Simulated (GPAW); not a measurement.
**Property calculation of CH$_{2}$NOSi (part 1 of 4)**

- system: CH$_{2}$NOSi, multiplicity 2
- method: HCTH407/dzp, UKS, scalar-relativistic datasets (GPAW 26.7.0)

The geometry comes from this level: PBE0-D4/def2-TZVP.

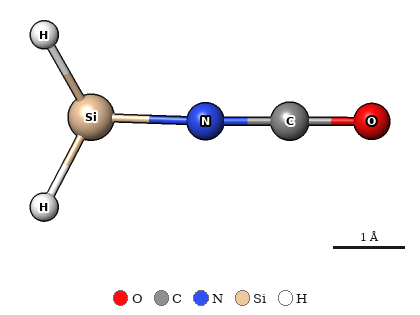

Figure 1. The input geometry (ball-and-stick view, seen on its broad side). Bond lengths as drawn: C–N 1.19 Å, C–O 1.16 Å, H–Si 1.49 Å and N–Si 1.71 Å.

**The input (CH2NOSi.py)**
```python
from ase.io import read
from gpaw import GPAW, setup_paths
from gpaw.atom.configurations import parameters
from gpaw.atom.generator import Generator
from gpaw.external import static_polarizability

# Geometry
molecule = read('CH2NOSi.sdf')
molecule.center(vacuum=4.5)
molecule.set_initial_magnetic_moments([0.25, 0.25, 0.25, 0.25, 0.0, 0.0])

# PAW datasets for this functional
for symbol in ['C', 'H', 'N', 'O', 'Si']:
    Generator(symbol, xcname='HCTH407', scalarrel=True, nofiles=True, txt=None).run(**parameters[symbol])
setup_paths.insert(0, '.')

# Calculator
gpaw_calc = GPAW(mode='lcao',
                 basis='dzp',
                 h=0.2,
                 xc='HCTH407',
                 occupations={'name': 'fermi-dirac', 'width': 0.0, 'fixmagmom': True},
                 convergence={'density': 1e-06},
                 maxiter=150,
                 poissonsolver={'name': 'MomentCorrectionPoissonSolver', 'poissonsolver': 'fast', 'moment_corrections': 9},
                 symmetry='off',
                 legacy_gpaw=True,
                 txt='-')
molecule.calc = gpaw_calc

energy = molecule.get_potential_energy()
print(f'Energy = {energy:.5f} eV')
forces = molecule.get_forces()
print('Forces (eV/Ang)')
for symbol, f in zip(molecule.symbols, forces):
    print(f'{symbol:2} {f[0]:9.4f} {f[1]:9.4f} {f[2]:9.4f}')
print('Moments:', molecule.get_magnetic_moments().round(3))

alpha = static_polarizability(molecule)
print('Polarizability tensor (e Ang^2 / V):')
print(alpha.round(4))
```

**File CH2NOSi.sdf**
```

     RDKit          3D

  6  5  0  0  0  0  0  0  0  0999 V2000
    1.0897   -2.0257    1.6104 O   0  0  0  0  0  1  0  0  0  0  0  0
    0.6485   -1.1778    0.9454 C   0  0  0  0  0  2  0  0  0  0  0  0
    0.2163   -0.2849    0.2792 N   0  0  0  0  0  2  0  0  0  0  0  0
   -0.6833    0.5916   -0.8753 Si  0  0  0  0  0  3  0  0  0  0  0  0
    0.2613    1.2142   -1.8391 H   0  0  0  0  0  0  0  0  0  0  0  0
   -1.4905    1.6187   -0.1668 H   0  0  0  0  0  0  0  0  0  0  0  0
  2  1  1  0
  3  2  1  0
  4  3  1  0
  5  4  1  0
  6  4  1  0
M  RAD  4   1   2   2   3   3   2   4   2
M  END
$$$$
```

Hardware: 1 thread of AMD EPYC (Zen 3), 24 GiB of memory available, shared host.

Launch command:
```bash
python CH2NOSi.py
```

**Log**
```
___ ___ ___ _ _ _
 |   |   |_  | | | |
 | | | | | . | | | |
 |__ |  _|___|_____|  26.7.0
 |___|_|

units:  Angstrom and eV
cores:  1
OpenMP: False

Versions:
  Python: 3.12.14
  ASE:    3.29.0
  Numpy:  2.5.5
  Scipy:  1.18.1
  Libxc:  7.0.0

        _gpaw.cpython-312-x86_64-linux-gnu.so

Input parameters:
  basis: dzp
  convergence: {density: 1e-06}
  h: 0.2
  maxiter: 150
  mode: lcao
  occupations: {fixmagmom: True,
                name: fermi-dirac,
                width: 0.0}
  poissonsolver: {moment_corrections: 9,
                  name: MomentCorrectionPoissonSolver,
                  poissonsolver: fast}
  symmetry: off
  xc: HCTH407

System changes: positions, numbers, cell, pbc, initial_charges, initial_magmoms

Initialize ...

species:
  O:
    name:    Oxygen
    Z:       8.0
    valence: 6
    core:    2
    charge:  0.0  # [|e|]
    file:    O.HCTH407
    compensation charges:
      type: gauss
      rc: 0.21  # [Å]
      lmax: 2
    cutoffs:
      filter: 1.17  # [Å]
      core: 0.83  # [Å]
    projectors
    | kind |    occ | energy [eV] | rcut [Å] |
    |------|--------|-------------|----------|
    |   2s |  2.000 |     -24.402 |    0.688 |
    |   2p |  4.000 |      -9.296 |    0.598 |
    |    s |        |       2.810 |    0.688 |
    |    p |        |      17.916 |    0.598 |
    |    d |        |       0.000 |    0.619 |

    LCAO basis set for O:
      Name: dzp
      File: O.dzp.basis.gz
      Number of radial functions: 5
      Number of spherical harmonics: 13
        l=0, rc=4.3438 Bohr: 2s-sz confined orbital
        l=1, rc=5.3906 Bohr: 2p-sz confined orbital
        l=0, rc=2.2969 Bohr: 2s-dz split-valence wave
        l=1, rc=2.8906 Bohr: 2p-dz split-valence wave
        l=2, rc=5.3906 Bohr: d-type Gaussian polarization
      Number of RI-basis functions 0

  C:
    name:    Carbon
    Z:       6.0
    valence: 4
    core:    2
    charge:  0.0  # [|e|]
    file:    C.HCTH407
    compensation charges:
      type: gauss
      rc: 0.20  # [Å]
      lmax: 2
    cutoffs:
      filter: 1.14  # [Å]
      core: 1.14  # [Å]
    projectors
    | kind |    occ | energy [eV] | rcut [Å] |
    |------|--------|-------------|----------|
    |   2s |  2.000 |     -14.079 |    0.635 |
    |   2p |  2.000 |      -5.448 |    0.635 |
    |    s |        |      13.133 |    0.635 |
    |    p |        |      21.764 |    0.635 |
    |    d |        |       0.000 |    0.635 |

    LCAO basis set for C:
      Name: dzp
      File: C.dzp.basis.gz
      Number of radial functions: 5
      Number of spherical harmonics: 13
        l=0, rc=5.5469 Bohr: 2s-sz confined orbital
        l=1, rc=6.6719 Bohr: 2p-sz confined orbital
        l=0, rc=3.0312 Bohr: 2s-dz split-valence wave
        l=1, rc=3.7500 Bohr: 2p-dz split-valence wave
        l=2, rc=6.6719 Bohr: d-type Gaussian polarization
      Number of RI-basis functions 0

  N:
    name:    Nitrogen
    Z:       7.0
    valence: 5
    core:    2
    charge:  0.0  # [|e|]
    file:    N.HCTH407
    compensation charges:
      type: gauss
      rc: 0.18  # [Å]
      lmax: 2
    cutoffs:
      filter: 1.11  # [Å]
      core: 0.96  # [Å]
    projectors
    | kind |    occ | energy [eV] | rcut [Å] |
    |------|--------|-------------|----------|
    |   2s |  2.000 |     -18.974 |    0.603 |
    |   2p |  3.000 |      -7.299 |    0.529 |
    |    s |        |       8.238 |    0.603 |
    |    p |        |      19.912 |    0.529 |
    |    d |        |       0.000 |    0.577 |

    LCAO basis set for N:
      Name: dzp
      File: N.dzp.basis.gz
      Number of radial functions: 5
      Number of spherical harmonics: 13
        l=0, rc=4.8594 Bohr: 2s-sz confined orbital
        l=1, rc=6.0625 Bohr: 2p-sz confined orbital
        l=0, rc=2.6094 Bohr: 2s-dz split-valence wave
        l=1, rc=3.2656 Bohr: 2p-dz split-valence wave
        l=2, rc=6.0625 Bohr: d-type Gaussian polarization
      Number of RI-basis functions 0

  Si:
    name:    Silicon
    Z:       14.0
    valence: 4
    core:    10
    charge:  0.0  # [|e|]
    file:    Si.HCTH407
    compensation charges:
      type: gauss
      rc: 0.33  # [Å]
      lmax: 2
    cutoffs:
      filter: 1.86  # [Å]
      core: 2.06  # [Å]
    projectors
    | kind |    occ | energy [eV] | rcut [Å] |
    |------|--------|-------------|----------|
    |   3s |  2.000 |     -10.944 |    1.058 |
    |   3p |  2.000 |      -4.222 |    1.058 |
    |    s |        |      16.267 |    1.058 |
    |    p |        |      22.989 |    1.058 |
    |    d |        |       0.000 |    1.058 |

    LCAO basis set for Si:
      Name: dzp
      File: Si.dzp.basis.gz
      Number of radial functions: 5
      Number of spherical harmonics: 13
        l=0, rc=6.8594 Bohr: 3s-sz confined orbital
        l=1, rc=9.0625 Bohr: 3p-sz confined orbital
        l=0, rc=3.8906 Bohr: 3s-dz split-valence wave
        l=1, rc=5.2344 Bohr: 3p-dz split-valence wave
        l=2, rc=9.0625 Bohr: d-type Gaussian polarization
      Number of RI-basis functions 0

  H:
    name:    Hydrogen
    Z:       1.0
    valence: 1
    core:    0
    charge:  0.0  # [|e|]
    file:    H.HCTH407
    compensation charges:
      type: gauss
      rc: 0.15  # [Å]
      lmax: 2
    cutoffs:
      filter: 0.85  # [Å]
      core: 0.53  # [Å]
    projectors
    | kind |    occ | energy [eV] | rcut [Å] |
    |------|--------|-------------|----------|
    |   1s |  1.000 |      -6.756 |    0.476 |
    |    s |        |      20.455 |    0.476 |
    |    p |        |       0.000 |    0.476 |

    LCAO basis set for H:
      Name: dzp
      File: H.dzp.basis.gz
      Number of radial functions: 3
      Number of spherical harmonics: 5
        l=0, rc=6.4219 Bohr: 1s-sz confined orbital
        l=0, rc=3.6094 Bohr: 1s-dz split-valence wave
        l=1, rc=6.4219 Bohr: p-type Gaussian polarization
      Number of RI-basis functions 0

Reference energy: -12470.264104  # eV

Spin-polarized calculation.
Initial magnetic moment: 1.000000

Convergence criteria:
 Maximum [total energy] change in last 3 cyles: 0.0005 eV / valence electron
 Maximum integral of absolute [dens]ity change: 1e-06 electrons / valence electron
 Maximum integral of absolute [eigenst]ate change: 4e-08 eV^2 / valence electron
 Maximum number of scf [iter]ations: 150
 (Square brackets indicate name in SCF output, whereas a 'c' in
 the SCF output indicates the quantity has converged.)

Symmetries present (total): 1

  ( 1  0  0)
  ( 0  1  0)
  ( 0  0  1)

1 k-point (Gamma)
1 k-point in the irreducible part of the Brillouin zone
       k-points in crystal coordinates                weights
   0:     0.00000000    0.00000000    0.00000000          1/1

Wave functions: LCAO
  Diagonalizer: Serial LAPACK
  Atomic Correction: dense with blas
  Data-type: float

Occupation numbers: Fixed magnetic moment: 1.000
# Zero width

Eigensolver
   LCAO using direct dense diagonalizer

Densities:
  Coarse grid: 56*64*64 grid
  Fine grid: 112*128*128 grid
  Total Charge: 0.000000

Density mixing:
  Method: fullspin
  Backend: msr1
  Linear mixing parameter: 0.05
  old densities: 10
  Width of damping distribution: 1.1
  Damping of long wavelength oscillations: 1  # (no daming)

Hamiltonian:
  XC and Coulomb potentials evaluated on a 112*128*128 grid
  Using the HCTH407 Exchange-Correlation functional
  Interpolation: tri-quintic (5. degree polynomial)
  Poisson solver: FastPoissonSolver using
    Stencil: 6*3+1=19 point O(h^6) finite-difference Laplacian
    FFT axes: []
    FST axes: [np.int64(0), np.int64(1), np.int64(2)]

    1 moment corrections:
      [center] range(0, 9)

XC parameters: HCTH407 with 2 nearest neighbor stencil

Memory estimate:
  Process memory now: 322.43 MiB
  Calculator: 165.55 MiB
    Density: 98.09 MiB
      Arrays: 59.63 MiB
      Localized functions: 5.15 MiB
      Mixer: 33.31 MiB
    Hamiltonian: 58.36 MiB
      Arrays: 44.31 MiB
      XC: 0.00 MiB
      Poisson: 13.66 MiB
      vbar: 0.39 MiB
    Wavefunctions: 9.10 MiB
      C [qnM]: 0.01 MiB
      S, T [2 x qmm]: 0.06 MiB
      P [aqMi]: 0.00 MiB
      BasisFunctions: 9.03 MiB
      Eigensolver: 0.00 MiB

Total number of cores used: 1

Number of atoms: 6
Number of atomic orbitals: 62
Number of bands in calculation: 18
Number of valence electrons: 21
Bands to converge: occupied

... initialized

Initializing position-dependent things.

Density initialized from atomic densities
         .---------------------------.
        /|                           |
       / |                           |
      /  |                           |
     /   |                           |
    /    |                           |
   /     |                           |
  /      |                           |
 *       |                           |
 |       |                           |
 |       |       H                   |
 |       |          CO               |
 |       |        Si                 |
 |       |           H               |
 |       |                           |
 |       .---------------------------.
 |      /                           /
 |     /                           /
 |    /                           /
 |   /                           /
 |  /                           /
 | /                           /
 |/                           /
 *---------------------------*

Atomic positions and initial magnetic moments

Positions:
   0 O      7.080200    4.500000    7.949500    ( 0.0000,  0.0000,  0.2500)
   1 C      6.639000    5.347900    7.284500    ( 0.0000,  0.0000,  0.2500)
   2 N      6.206800    6.240800    6.618300    ( 0.0000,  0.0000,  0.2500)
   3 Si     5.307200    7.117300    5.463800    ( 0.0000,  0.0000,  0.2500)
   4 H      6.251800    7.739900    4.500000    ( 0.0000,  0.0000,  0.0000)
   5 H      4.500000    8.144400    6.172300    ( 0.0000,  0.0000,  0.0000)

Unit cell:
           periodic     x           y           z      points  spacing
  1. axis:    no    11.580200    0.000000    0.000000    56     0.2068
  2. axis:    no     0.000000   12.644400    0.000000    64     0.1976
  3. axis:    no     0.000000    0.000000   12.449500    64     0.1945

  Lengths:  11.580200  12.644400  12.449500
  Angles:   90.000000  90.000000  90.000000

Effective grid spacing dv^(1/3) = 0.1996

iter:   1 00:00:08   -34.019923        c          +0.9983
iter:   2 00:00:10   -33.642453        c -0.72    +0.9984
iter:   3 00:00:13   -32.706445        c -0.76    +0.9994
iter:   4 00:00:16   -32.799556        c -1.29    +0.9998
iter:   5 00:00:19   -32.818787        c -1.82    +1.0000
iter:   6 00:00:22   -32.818438        c -2.24    +1.0000
iter:   7 00:00:25   -32.818508c       c -2.68    +1.0000
iter:   8 00:00:28   -32.818588c       c -2.92    +1.0000
iter:   9 00:00:31   -32.818579c       c -3.31    +1.0000
iter:  10 00:00:35   -32.818581c       c -3.70    +1.0000
iter:  11 00:00:38   -32.818581c       c -3.98    +1.0000
iter:  12 00:00:41   -32.818581c       c -4.38    +1.0000
iter:  13 00:00:44   -32.818581c       c -4.84    +1.0000
iter:  14 00:00:47   -32.818581c       c -5.14    +1.0000
iter:  15 00:00:50   -32.818581c       c -5.57    +1.0000
iter:  16 00:00:54   -32.818581c       c -6.07c   +1.0000

Converged after 16 iterations.

Dipole moment: (-0.171962, 0.202108, -0.228678) |e|*Ang

Total magnetic moment: (0.000000, 0.000000, 1.000001)
Local magnetic moments:
   0 O  ( 0.000000,  0.000000,  0.028399)
   1 C  ( 0.000000,  0.000000,  0.016389)
   2 N  ( 0.000000,  0.000000,  0.009915)
   3 Si ( 0.000000,  0.000000,  0.311502)
   4 H  ( 0.000000,  0.000000,  0.008856)
   5 H  ( 0.000000,  0.000000,  0.008833)

Energy contributions relative to reference atoms: (reference = -12470.264104)

Kinetic:        +33.178287
Potential:      -33.092459
External:        +0.000000
XC:             -33.789675
Entropy (-ST):   +0.000000
Local:           +0.885266
SIC:             +0.000000
--------------------------
Free energy:    -32.818581
Extrapolated:   -32.818581

Spin contamination: 0.018541 electrons
                   Up                     Down
 Band  Eigenvalues  Occupancy  Eigenvalues  Occupancy
    0    -28.23027    1.00000    -28.16273    1.00000
    1    -23.89856    1.00000    -23.79726    1.00000
    2    -15.85063    1.00000    -15.55961    1.00000
    3    -12.46253    1.00000    -12.35544    1.00000
    4    -11.64851    1.00000    -11.50656    1.00000
    5    -11.55802    1.00000    -11.47251    1.00000
    6    -11.32949    1.00000    -10.97584    1.00000
    7     -9.38255    1.00000     -9.15917    1.00000
    8     -8.22093    1.00000     -7.89054    1.00000
    9     -7.40885    1.00000     -7.34108    1.00000
   10     -5.35320    1.00000     -3.77455    0.00000
   11     -0.43588    0.00000     -0.06892    0.00000
   12     -0.19451    0.00000      0.01968    0.00000
   13      0.38663    0.00000      0.62905    0.00000
   14      1.26984    0.00000      1.36745    0.00000
   15      1.83306    0.00000      2.24003    0.00000
   16      4.39897    0.00000      4.44467    0.00000
   17      4.68993    0.00000      4.56886    0.00000

Fermi levels: -2.10521, -4.56388

Energy = -32.81858 eV

Forces in eV/Ang:
  0 O     1.18380   -1.85570    1.58565
  1 C    -0.17449    0.06174   -0.17051
  2 N    -0.54591    1.42859   -0.99989
  3 Si   -0.34647   -0.13569   -0.33241
  4 H     0.20151    0.17092   -0.20042
  5 H    -0.17688    0.26427    0.12479

Forces (eV/Ang)
O     1.1838   -1.8557    1.5857
C    -0.1745    0.0617   -0.1705
N    -0.5459    1.4286   -0.9999
Si   -0.3465   -0.1357   -0.3324
H     0.2015    0.1709   -0.2004
H    -0.1769    0.2643    0.1248
Moments: [0.028 0.016 0.01  0.312 0.009 0.009]

  ___ ___ ___ _ _ _
 |   |   |_  | | | |
 | | | | | . | | | |
 |__ |  _|___|_____|  26.7.0
 |___|_|

units:  Angstrom and eV
cores:  1
OpenMP: False

Versions:
  Python: 3.12.14
  ASE:    3.29.0
  Numpy:  2.5.5
  Scipy:  1.18.1
  Libxc:  7.0.0

        _gpaw.cpython-312-x86_64-linux-gnu.so

Input parameters:
  basis: dzp
  convergence: {density: 1e-06}
  external: {direction: [np.float64(1.0), np.float64(0.0), np.float64(0.0)],
             name: ConstantElectricField,
             strength: 0.01}
  h: 0.2
  maxiter: 150
  mode: lcao
  occupations: {fixmagmom: True,
                name: fermi-dirac,
                width: 0.0}
  poissonsolver: {moment_corrections: 9,
                  name: MomentCorrectionPoissonSolver,
                  poissonsolver: fast}
  symmetry: off
  xc: HCTH407

System changes: positions, numbers, cell, pbc, initial_charges, initial_magmoms

Initialize ...

species:
  O:
    name:    Oxygen
    Z:       8.0
    valence: 6
    core:    2
    charge:  0.0  # [|e|]
    file:    O.HCTH407
    compensation charges:
      type: gauss
      rc: 0.21  # [Å]
      lmax: 2
    cutoffs:
      filter: 1.17  # [Å]
      core: 0.83  # [Å]
    projectors
    | kind |    occ | energy [eV] | rcut [Å] |
    |------|--------|-------------|----------|
    |   2s |  2.000 |     -24.402 |    0.688 |
    |   2p |  4.000 |      -9.296 |    0.598 |
    |    s |        |       2.810 |    0.688 |
    |    p |        |      17.916 |    0.598 |
    |    d |        |       0.000 |    0.619 |

    LCAO basis set for O:
      Name: dzp
      File: O.dzp.basis.gz
      Number of radial functions: 5
      Number of spherical harmonics: 13
        l=0, rc=4.3438 Bohr: 2s-sz confined orbital
        l=1, rc=5.3906 Bohr: 2p-sz confined orbital
        l=0, rc=2.2969 Bohr: 2s-dz split-valence wave
        l=1, rc=2.8906 Bohr: 2p-dz split-valence wave
        l=2, rc=5.3906 Bohr: d-type Gaussian polarization
      Number of RI-basis functions 0

  C:
    name:    Carbon
    Z:       6.0
    valence: 4
    core:    2
    charge:  0.0  # [|e|]
    file:    C.HCTH407
    compensation charges:
      type: gauss
      rc: 0.20  # [Å]
      lmax: 2
    cutoffs:
      filter: 1.14  # [Å]
      core: 1.14  # [Å]
    projectors
    | kind |    occ | energy [eV] | rcut [Å] |
    |------|--------|-------------|----------|
    |   2s |  2.000 |     -14.079 |    0.635 |
    |   2p |  2.000 |      -5.448 |    0.635 |
    |    s |        |      13.133 |    0.635 |
    |    p |        |      21.764 |    0.635 |
    |    d |        |       0.000 |    0.635 |

    LCAO basis set for C:
      Name: dzp
      File: C.dzp.basis.gz
      Number of radial functions: 5
      Number of spherical harmonics: 13
        l=0, rc=5.5469 Bohr: 2s-sz confined orbital
        l=1, rc=6.6719 Bohr: 2p-sz confined orbital
        l=0, rc=3.0312 Bohr: 2s-dz split-valence wave
        l=1, rc=3.7500 Bohr: 2p-dz split-valence wave
        l=2, rc=6.6719 Bohr: d-type Gaussian polarization
      Number of RI-basis functions 0

  N:
    name:    Nitrogen
    Z:       7.0
    valence: 5
    core:    2
    charge:  0.0  # [|e|]
    file:    N.HCTH407
    compensation charges:
      type: gauss
      rc: 0.18  # [Å]
      lmax: 2
    cutoffs:
      filter: 1.11  # [Å]
      core: 0.96  # [Å]
    projectors
    | kind |    occ | energy [eV] | rcut [Å] |
    |------|--------|-------------|----------|
    |   2s |  2.000 |     -18.974 |    0.603 |
    |   2p |  3.000 |      -7.299 |    0.529 |
    |    s |        |       8.238 |    0.603 |
    |    p |        |      19.912 |    0.529 |
    |    d |        |       0.000 |    0.577 |
```

Run time: the GPAW run behind this (6 atoms in its input) took 3.5 min of wall time on one thread of AMD EPYC 7B13 (Zen 3). The machine was shared with other jobs, which can slow a run.
